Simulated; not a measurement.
**AgBi2 (hypothetical, Fm-3m): thermal expansion from first principles**

Wanted: α(T), C_P(T) and B(T) of AgBi2 (hypothetical) in the quasi-harmonic approximation. The crystal structure is hypothetical: it was made by swapping elements on a known structure type.

Method: DFT PBEsol, scalar-relativistic, plane waves, PAW.

### 1. Set-up

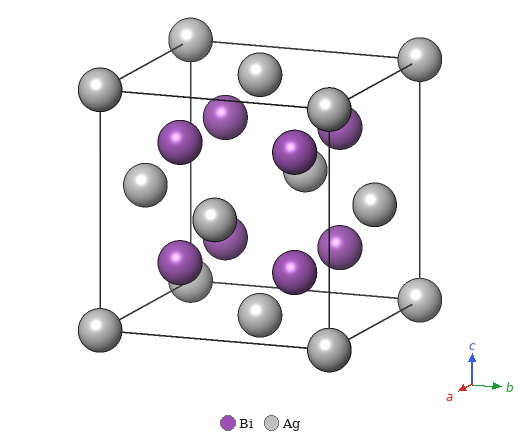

The starting structure, seen slightly off an axis (bismuth purple, silver light grey). This picture shows the conventional cell, with its axes. Some periodic images of atoms are drawn too.

As a file:

```cif
data_structure
_symmetry_space_group_name_H-M 'Fm-3m'
_symmetry_Int_Tables_number 225
_cell_length_a 6.7591
_cell_length_b 6.7591
_cell_length_c 6.7591
_cell_angle_alpha 90.000
_cell_angle_beta 90.000
_cell_angle_gamma 90.000
_cell_volume 308.79
loop_
_atom_site_label
_atom_site_type_symbol
_atom_site_symmetry_multiplicity
_atom_site_Wyckoff_symbol
_atom_site_fract_x
_atom_site_fract_y
_atom_site_fract_z
_atom_site_occupancy
Bi1 Bi 8 c 0.25000 0.75000 0.75000 1
Ag1 Ag 4 a 0.00000 0.00000 0.00000 1
```

### 2. Probe on a coarse mesh

Before spending time, one coarse run tells the gap and the pressure of the starting cell.

input.yaml reads:

```yaml
crystal:
  lattice:
    - [0.0, 3.37955, 3.37955]
    - [3.37955, 0.0, 3.37955]
    - [3.37955, 3.37955, 0.0]
  atoms:
    - { symbol: Bi, position: [0.25, 0.25, 0.25] }
    - { symbol: Bi, position: [0.75, 0.75, 0.75] }
    - { symbol: Ag, position: [0.0, 0.0, 0.0] }
kpoints:
  mp_grid: { grid: [6, 6, 6] }
hamiltonian:
  xc: pbesol
scf:
  occupations: { method: gaussian, width: 0.1 }
output:
  forces: true
  stress: true
  eigenvalues: true
```

Command:

```console
$ dft run input.yaml --threads 4 --pin off --max-ram 8192MiB --backend cpu --events-out ev --progress --plain --runs-dir out
```

Numbers of over 12 decimals in the logs are rounded to 6 here.

The program printed:

```text
Engine: dft, aarch64-unknown-linux-gnu
Pseudopotentials: kind: paw
Pseudopotential: Bi, paw, valence charge 15, recommended cutoff 420 eV (normal), Bi.paw
Pseudopotential: Ag, paw, valence charge 19, recommended cutoff 420 eV (normal), Ag.paw
Functional definition: PBEsol
  exchange = pbesol_x
  correlation = pbesol_c
Crystal: 3 atoms, lattice volume = 77.198 Å³
Basis set: ecut = 420 eV, 1459 PW (Γ), exchange–correlation on 64×64×64 points (8 copies of the dense FFT grid, shifted against one another)
Bands: 30, of which v1, the nominal top of the filled ones, is band 25 counted from 1 (24 counted from 0)
Symmetry: 48 space group operations
Space group: Fm-3m (ITA 225), of the structure as read, at distance tolerance 4.3e-5 Å
k-points: 16 of 216
Non-local potential: Bi, projectors of the file, l = 0: 2, l = 1: 2, l = 2: 2, l = 3: 2
Non-local potential: Ag, projectors of the file, l = 0: 3, l = 1: 2, l = 2: 2, l = 3: 1
PAW form: soft (Blöchl's): semilocal exchange-correlation on the pseudo side does not see the compensation charge
PAW frozen core: Bi, regenerated for the run's functional, and the local potential with it (the file was generated under x = pbe(κ = 0.804, μ = 0.219515), c = pbe(β = 0.066725))
PAW frozen core: Ag, regenerated for the run's functional, and the local potential with it (the file was generated under x = pbe(κ = 0.804, μ = 0.219515), c = pbe(β = 0.066725))
PAW one-centre angular grid: Bi, 590 points (default); XC on 64 Gauss nodes
PAW one-centre angular grid: Ag, 590 points (default); XC on 64 Gauss nodes
Initial density: superposition of atomic densities (neutral atoms: chi_scale 0, normalization atom), corrected by the library's trained network
Initial wavefunctions: pseudopotential atomic-orbital guess
Functional: x = pbesol(κ = 0.804, μ = 0.123457), c = pbesol(β = 0.046)
SCF iter   1: F=—  HF=-32005.981439 eV  |F-HF|=—  |Δ(HF+E_count)|=         —  Δρ=7.65e-3  dr2=5.04e-2  ethr=1.77e-3  ⟨swp⟩=6.2  Hψ=1987  notcnv=0
preconditioner: auto → LDOS  [metal: Δε(μ)=0.116 eV  Ē_g=17.864 eV  σ=0.100 eV  W_gap=0.50  n_scr=14 (ndim 8)  ℏωp=27.1 eV  f_vac=0.035  D(μ)=1.78/eV (n_scr^D=14)  β→1.0]
SCF iter   2: F=—  HF=-32005.977467 eV  |F-HF|=—  |Δ(HF+E_count)|=   3.97e-3  Δρ=6.62e-3  dr2=2.39e-2  ethr=1.03e-4  ⟨swp⟩=2.0  Hψ=1065  notcnv=0  defer=12
SCF iter   3: F=—  HF=-32005.970339 eV  |F-HF|=—  |Δ(HF+E_count)|=   7.13e-3  Δρ=7.43e-4  dr2=5.53e-4  ethr=4.87e-5  ⟨swp⟩=2.0  Hψ=847  notcnv=0  defer=12
SCF iter   4: F=—  HF=-32005.970228 eV  |F-HF|=—  |Δ(HF+E_count)|=   1.11e-4  Δρ=8.68e-5  dr2=8.59e-6  ethr=1.13e-6  ⟨swp⟩=2.0  Hψ=592  notcnv=0  defer=12
SCF iter   5: F=—  HF=-32005.970244 eV  |F-HF|=—  |Δ(HF+E_count)|=   1.58e-5  Δρ=1.91e-5  dr2=2.08e-7  ethr=1.75e-8  ⟨swp⟩=2.1  Hψ=629  notcnv=0  defer=12
SCF iter   6: F=-32005.970244 eV  HF=-32005.970244 eV  |F-HF|=3.75e-9  |Δ(HF+E_count)|=   8.24e-8  Δρ=4.15e-6  dr2=7.41e-9  ethr=2.04e-10  ⟨swp⟩=8.8  Hψ=2487  notcnv=0
SCF 1 converged in 6 iterations: F = -32005.970244 eV  dr2 = 7.41e-9
  greatest PAW one-centre occupation: 1.001 electrons in one spin orbital (limit 2), on the Ag atom at site 2 (counted from 0), in its partial waves of l = 0
SCF converged after 6 iterations
Free energy (F): -32005.970244 eV
Harris-Foulkes:  -32005.970244 eV  (|F-HF|=3.75e-9)
Internal energy: -32005.961080 eV  (E = F + TS)
E sigma→0 (E₀):  -32005.965662 eV
Entropy (-TS):   -0.009164 eV (-3.055 meV/atom)
Fermi energy:    13.663641 eV
--- Per-component energies (eV) ---
  E_band       = -441.951413
  E_kinetic    = 1137.375905
  E_local      = -5830.985008  (includes V_loc(G=0)·N_el)
  E_nonlocal   = 1205.588639
  E_hartree    = 2278.364688
  E_xc         = -487.279702
  E_vxc        = -526.651163  (∫ρ·V_xc dr)
  E_paw        = -24852.581269  (= ΣΔE_a)
  E_vpaw       = -984.008950  (= ΣTr[D̂ρ^β])
  E_aug_tail   = -0.000604  (compensation charges beyond the density's cutoff)
  E_ewald      = -5456.945972
  E_core_change = 0.502244  (= ΣΔE_core)
  E_smearing   = -0.009164  (= −TS)
  E_closure    = 0.000000  (closes the sum)
  Σ components = -32005.970244   (vs F -32005.970244, Δ=0.00e0)
--- Forces (eV/Å), atoms counted from 1 ---
  atom   1  Bi     0.00000000     0.00000000    -0.00000000
  atom   2  Bi     0.00000000    -0.00000000    -0.00000000
  atom   3  Ag    -0.00000000     0.00000000    -0.00000000
  max |Σ_I F_I| component: 3.70e-17 eV/Å
--- Stress (GPa, compression-positive) ---
        7.281733      -0.000000      -0.000000
        0.000000       7.281733       0.000000
       -0.000000       0.000000       7.281733
  P = ⅓ Tr σ = 7.2817 GPa (72.817 kbar)
--- Band table (eV; the first three rows and the last of 16) ---
  k-point 0: bands = [... 21 lower, 12.8978, 12.8978, 12.8978, 14.6687, 14.6687, 14.6687, 16.1640, 16.8305, ... 1 higher]
  k-point 1: bands = [... 21 lower, 11.6959, 12.5738, 12.5738, 13.7659, 14.3938, 14.3938, 16.6794, 17.3699, ... 1 higher]
  k-point 2: bands = [... 21 lower, 10.7969, 12.0317, 12.0317, 12.6772, 13.8617, 13.8617, 17.6670, 18.8338, ... 1 higher]
  k-point 15: bands = [... 21 lower, 8.3951, 9.4147, 11.2637, 14.5697, 15.8439, 17.5914, 18.3740, 18.7730, ... 1 higher]
```

It took 0.64 s on 4 threads of Arm Neoverse V2, shared host; peak memory 0.36 GiB.

This step gave:

| Item | Value |
| --- | --- |
| pressure | 7.282 GPa |
| volume per atom | 25.73 Å³ |
| gap on the k-mesh | 0 eV |

The start is under 7.3 GPa at this level and looks like a metal on this mesh.

### 3. Finding the static equilibrium

The vibrations must be taken about the equilibrium of this functional, not about the starting cell, so the structure is relaxed.

input.yaml, as its differences from that of step 2:

```diff
@@ -10,3 +10,3 @@
 kpoints:
-  mp_grid: { grid: [6, 6, 6] }
+  mp_grid: { grid: [12, 12, 12] }
 hamiltonian:
@@ -19 +19,6 @@
   eigenvalues: true
+relax:
+  adjacent_minimum: "off"
+  f_tol: 0.005
+  max_steps: 80
+  cell: { stress_tol: 0.05 }
```

The program printed:

```text
[...]
Crystal: 3 atoms, lattice volume = 77.198 Å³
Basis set: ecut = 420 eV, 1459 PW (Γ), exchange–correlation on 64×64×64 points (8 copies of the dense FFT grid, shifted against one another)
Bands: 30, of which v1, the nominal top of the filled ones, is band 25 counted from 1 (24 counted from 0)
Symmetry: 48 space group operations
[...]
k-points: 72 of 1728
[...]
SCF iter   1: F=—  HF=-32005.993111 eV  |F-HF|=—  |Δ(HF+E_count)|=         —  Δρ=7.77e-3  dr2=5.11e-2  ethr=1.77e-3  ⟨swp⟩=6.1  Hψ=8906  notcnv=0
[...]
SCF iter   6: F=-32005.981838 eV  HF=-32005.981838 eV  |F-HF|=6.11e-10  |Δ(HF+E_count)|=   4.13e-9  Δρ=1.77e-6  dr2=1.87e-9  ethr=7.30e-11  ⟨swp⟩=6.7  Hψ=10499  notcnv=0
SCF 1 converged in 6 iterations: F = -32005.981838 eV  dr2 = 1.87e-9
[...]
relax step   1: F+E_penalty+E_count = -32005.98183773 eV  Δ(F+E_penalty+E_count) = +0.000e0 eV  max|allowed force component| = 3.547e-17 eV/Å  Δτ_max = 0.0000 Å  P = +7.312 GPa  Ω = 77.198 Å³  (6 SCF iters, dr2 threshold 1.00e-7 eV, accepted)
Crystal: 3 atoms, lattice volume = 89.048 Å³
Basis set: ecut = 420 eV, 1807 PW (Γ), exchange–correlation on 64×64×64 points (8 copies of the dense FFT grid, shifted against one another)
[...]
iter 1 solved again at ethr=2.50e-4 eV; its pass at ethr=3.10e-3 eV (dr2=1.22e-1 eV) is discarded
[...]
SCF iter   6: F=-32006.084934 eV  HF=-32006.084934 eV  |F-HF|=2.01e-9  |Δ(HF+E_count)|=   3.29e-8  Δρ=4.82e-6  dr2=1.34e-8  ethr=6.12e-10  ⟨swp⟩=8.5  Hψ=10271  notcnv=0
SCF 2 converged in 6 iterations: F = -32006.084934 eV  dr2 = 1.34e-8
relax step   2: F+E_penalty+E_count = -32006.08493353 eV  Δ(F+E_penalty+E_count) = -1.031e-1 eV  max|allowed force component| = 4.780e-17 eV/Å  Δτ_max = 0.0000 Å  P = -3.050 GPa  Ω = 89.048 Å³  energy of the carried Pulay correction = -2.408e-3 eV  (6 SCF iters, dr2 threshold 3.00e-7 eV, accepted)
Crystal: 3 atoms, lattice volume = 85.199 Å³
Basis set: ecut = 420 eV, 1687 PW (Γ), exchange–correlation on 64×64×64 points (8 copies of the dense FFT grid, shifted against one another)
[...]
SCF iter   5: F=-32006.130387 eV  HF=-32006.130387 eV  |F-HF|=5.36e-8  |Δ(HF+E_count)|=   5.26e-8  Δρ=1.12e-5  dr2=7.98e-8  ethr=6.12e-10  ⟨swp⟩=7.0  Hψ=10591  notcnv=0
SCF 3 converged in 5 iterations: F = -32006.130387 eV  dr2 = 7.98e-8
relax step   3: F+E_penalty+E_count = -32006.13038690 eV  Δ(F+E_penalty+E_count) = -4.545e-2 eV  max|allowed force component| = 5.860e-17 eV/Å  Δτ_max = 0.0000 Å  P = -0.564 GPa  Ω = 85.199 Å³  energy of the carried Pulay correction = -1.664e-3 eV  (5 SCF iters, dr2 threshold 3.00e-7 eV, accepted)
[...]
relax step   4: F+E_penalty+E_count = -32006.13186439 eV  Δ(F+E_penalty+E_count) = -1.477e-3 eV  max|allowed force component| = 4.626e-17 eV/Å  Δτ_max = 0.0000 Å  P = +0.061 GPa  Ω = 84.372 Å³  energy of the carried Pulay correction = -1.500e-3 eV  (4 SCF iters, dr2 threshold 3.00e-7 eV, accepted)
[...]
relax step   5: F+E_penalty+E_count = -32006.13186440 eV  Δ(F+E_penalty+E_count) = -1.250e-8 eV  max|allowed force component| = 5.089e-17 eV/Å  Δτ_max = 0.0000 Å  P = +0.002 GPa  Ω = 84.448 Å³  energy of the carried Pulay correction = -1.515e-3 eV  (4 SCF iters, dr2 threshold 9.45e-9 eV, accepted)
Basis set: ecut = 420 eV, 1639 PW (Γ), exchange–correlation on 72×72×72 points (8 copies of the dense FFT grid, shifted against one another)
[...]
SCF iter   6: F=-32006.133045 eV  HF=-32006.133045 eV  |F-HF|=2.18e-11  |Δ(HF+E_count)|=  2.98e-10  Δρ=1.00e-7  dr2=6.93e-12  ethr=1.00e-12  ⟨swp⟩=5.2  Hψ=11992  notcnv=0
SCF 6 converged in 6 iterations: F = -32006.133045 eV  dr2 = 6.93e-12
relax step   6: F+E_penalty+E_count = -32006.13304532 eV  Δ(F+E_penalty+E_count) = -1.181e-3 eV  max|allowed force component| = 7.556e-17 eV/Å  Δτ_max = 0.0000 Å  P = -0.011 GPa  Ω = 84.448 Å³  stress off target by 1.09e-2 GPa  SCF on the basis re-selected at this cell (its energy is not comparable with the rows above)  (6 SCF iters)
basis re-selected at this cell: Δ(F+E_penalty+E_count) = -1.181e-3 eV, ΔP = -0.013 GPa vs the last step (what re-selecting the basis moved, of the pressure what is left beyond the Pulay correction that the steps carried, after the strain that the cell walked since its last selection, with what the two solves' SCF thresholds leave and, on support functions, any second-order correction that the steps lacked; it is no measure of the basis error at this ecutwfc). The dense FFT grid was sized anew with the basis: this SCF ran on 36×36×36 points, the steps before it on 32×32×32, so part of this shift can come from that change (see relax.cell in the input reference). [rest of the remark cut]
SCF converged after 6 iterations
Free energy (F): -32006.133045 eV
[...]
Internal energy: -32006.126460 eV  (E = F + TS)
E sigma→0 (E₀):  -32006.129753 eV
Entropy (-TS):   -0.006585 eV (-2.195 meV/atom)
Fermi energy:    11.922249 eV
[...]
--- Stress (GPa, compression-positive) ---
       -0.010892      -0.000000      -0.000000
       -0.000000      -0.010892      -0.000000
       -0.000000      -0.000000      -0.010892
  P = ⅓ Tr σ = -0.0109 GPa (-0.109 kbar)
--- Band table (eV; the first three rows and the last of 72) ---
  k-point 0: bands = [... 21 lower, 11.2922, 11.2922, 11.2922, 13.0270, 13.0270, 13.0270, 14.0306, 15.2796, ... 1 higher]
  k-point 1: bands = [... 21 lower, 10.9528, 11.2183, 11.2183, 12.5450, 12.9529, 12.9529, 14.7349, 15.3771, ... 1 higher]
  k-point 2: bands = [... 21 lower, 10.2280, 11.0328, 11.0328, 12.0104, 12.7455, 12.7455, 15.0342, 15.7777, ... 1 higher]
  k-point 71: bands = [... 21 lower, 7.1479, 8.1684, 11.1724, 11.1724, 15.0357, 15.5710, 16.0241, 16.1874, ... 1 higher]
--- Relaxed structure (5 steps of the walk, 5 accepted, 1 SCFs on fresh bases) ---
  F+E_penalty+E_count = -32006.13304532 eV   max|allowed force component| = 7.556e-17 eV/Å   (the final SCF, on the basis selected at the relaxed cell)
  cell:  # Å, volume = 84.4485 Å³
    - [0, 3.482202, 3.482202]
    - [3.482202, 0, 3.482202]
    - [3.482202, 3.482202, 0]
  atoms:
    - { symbol: Bi, position: [0.25, 0.25, 0.25] }
    - { symbol: Bi, position: [0.75, 0.75, 0.75] }
    - { symbol: Ag, position: [0, 0, 0] }
```

Wall time 12 s (4 threads); peak memory 0.5 GiB.

The steps of the relaxation:

```tsv
step	energy less that of the first step (eV)	largest force component (eV/Å)	pressure (GPa)	volume (Å³)
1	0.0000	0.0000	7.31	77.20
2	-0.1031	0.0000	-3.05	89.05
3	-0.1485	0.0000	-0.56	85.20
4	-0.1500	0.0000	0.06	84.37
5	-0.1500	0.0000	0.00	84.45
6*	-0.1512	0.0000	-0.01	84.45
```

Relaxation steps marked * repeat the geometry before them on a plane-wave basis chosen anew for their cell, so energy and pressure can jump there.

Forces are held to the 48 operations that the run works with; a distortion that breaks them can't arise in this run.

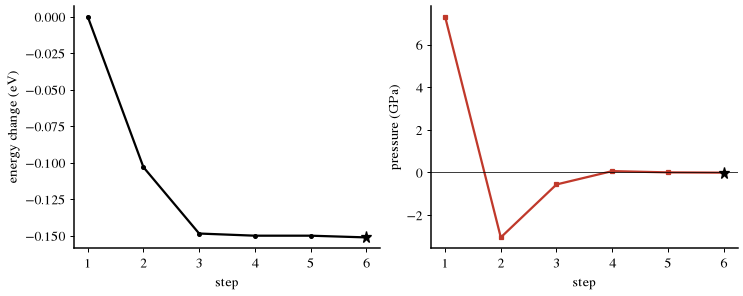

Energy and pressure along the relaxation. Stars mark steps on a basis chosen anew.

```tsv
conventional cell, symmetrised	before	after	change
a (Å)	6.759	6.964	+3.0 %
b (Å)	6.759	6.964	+3.0 %
c (Å)	6.759	6.964	+3.0 %
volume (Å³/atom)	25.73	28.15	+9.4 %
```

Final coordinates:

```xyz
3
Lattice="0.0000 3.4822 3.4822 3.4822 0.0000 3.4822 3.4822 3.4822 0.0000" Properties=species:S:1:pos:R:3 pbc="T T T"
Bi    1.7411    1.7411    1.7411
Bi    5.2233    5.2233    5.2233
Ag    0.0000    0.0000    0.0000
```

Numbers from this step:

| Property | Result |
| --- | --- |
| pressure | -0.01089 GPa |
| volume per atom | 28.15 Å³ |

The relaxation ends with a pressure of -0.01 GPa.

### 4. A second relaxation

The relaxation is run once more from where the first one ended, as the script does after a large change of volume or of the gap, with mesh and occupations reviewed.

input.yaml, the sections that differ from step 3:

```yaml
crystal:
  lattice:
    - [0.0, 3.4822015458, 3.4822015458]
    - [3.4822015458, 0.0, 3.4822015458]
    - [3.4822015458, 3.4822015458, 0.0]
  atoms:
    - { symbol: Bi, position: [0.25, 0.25, 0.25] }
    - { symbol: Bi, position: [0.75, 0.75, 0.75] }
    - { symbol: Ag, position: [0.0, 0.0, 0.0] }
kpoints:
  mp_grid: { grid: [10, 10, 10] }
# hamiltonian, scf, output, relax: as in step 3
```

The program printed:

```text
[...]
Crystal: 3 atoms, lattice volume = 84.448 Å³
Basis set: ecut = 420 eV, 1639 PW (Γ), exchange–correlation on 72×72×72 points (8 copies of the dense FFT grid, shifted against one another)
Bands: 30, of which v1, the nominal top of the filled ones, is band 25 counted from 1 (24 counted from 0)
Symmetry: 48 space group operations
[...]
k-points: 47 of 1000
[...]
--- Relaxed structure (1 steps of the walk, 1 accepted, 1 SCFs on fresh bases) ---
[...]
cell:  # Å, volume = 84.4485 Å³
    - [0.0, 3.4822015458, 3.4822015458]
    - [3.4822015458, 0.0, 3.4822015458]
    - [3.4822015458, 3.4822015458, 0.0]
  atoms:
    - { symbol: Bi, position: [0.250000, 0.250000, 0.250000] }
    - { symbol: Bi, position: [0.75, 0.75, 0.75] }
    - { symbol: Ag, position: [0.0, 0.0, 0.0] }
[key lines of the parts left out:]
SCF converged after 4 iterations
Free energy (F): -32006.123174 eV
Fermi energy:    11.904786 eV
P = ⅓ Tr σ = 0.0275 GPa (0.275 kbar)
```

Run time: 3.2 s. Hardware: 4 threads; peak memory 0.46 GiB; 12 s of CPU time.

Little changed from the start: no atom moved by 0.005 Å and no cell edge by 0.1 %.

This step gave:

- pressure: 0.02754 GPa

### 5. Relaxing to small residual forces and stress

The thresholds are tightened for a last relaxation ahead of the phonons, and where mesh or smearing change with them the cell follows.

input.yaml, the sections that differ from step 4:

```yaml
scf:
  occupations: { method: methfessel_paxton, width: 0.15 }
relax:
  adjacent_minimum: "off"
  f_tol: 0.001
  max_steps: 60
  cell: { stress_tol: 0.01 }
# crystal, kpoints, hamiltonian, output: as in step 4
```

The program printed:

```text
[...]
Crystal: 3 atoms, lattice volume = 84.448 Å³
Basis set: ecut = 420 eV, 1639 PW (Γ), exchange–correlation on 72×72×72 points (8 copies of the dense FFT grid, shifted against one another)
Bands: 30, of which v1, the nominal top of the filled ones, is band 25 counted from 1 (24 counted from 0)
Symmetry: 48 space group operations
[...]
k-points: 47 of 1000
[...]
--- Relaxed structure (3 steps of the walk, 3 accepted, 1 SCFs on fresh bases) ---
[...]
cell:  # Å, volume = 84.4850 Å³
    - [0, 3.482703, 3.482703]
    - [3.482703, 0, 3.482703]
    - [3.482703, 3.482703, 0]
  atoms:
    - { symbol: Bi, position: [0.25, 0.25, 0.25] }
    - { symbol: Bi, position: [0.750000, 0.750000, 0.750000] }
    - { symbol: Ag, position: [0, 0, 0] }
[key lines of the parts left out:]
SCF converged after 5 iterations
Free energy (F): -32006.119337 eV
Fermi energy:    11.898136 eV
P = ⅓ Tr σ = -0.0003 GPa (-0.003 kbar)
```

Wall time 6 s (4 threads); peak memory 0.47 GiB; 22 s of CPU time.

Little changed from the start: no atom moved by 0.005 Å and no cell edge by 0.1 %.

Numbers from this step:

- pressure: -2.66e-4 GPa
- volume per atom: 28.16 Å³

The residual pressure is -2.7e-4 GPa, small enough for phonons.

(Continued in part 2 of 3.)

[Logs are printed without paths, hosts, clocks, repeated set-up lines and the standing remarks that a program may print on its own settings, such as how far it seeks lower states.]

[Hosts, paths, dates, database ids (printed as entryN), source tags and the programs' standing remarks are cut or masked in the printed files.]

[A step with changed settings may run another functional than the one named; its input shows which.]
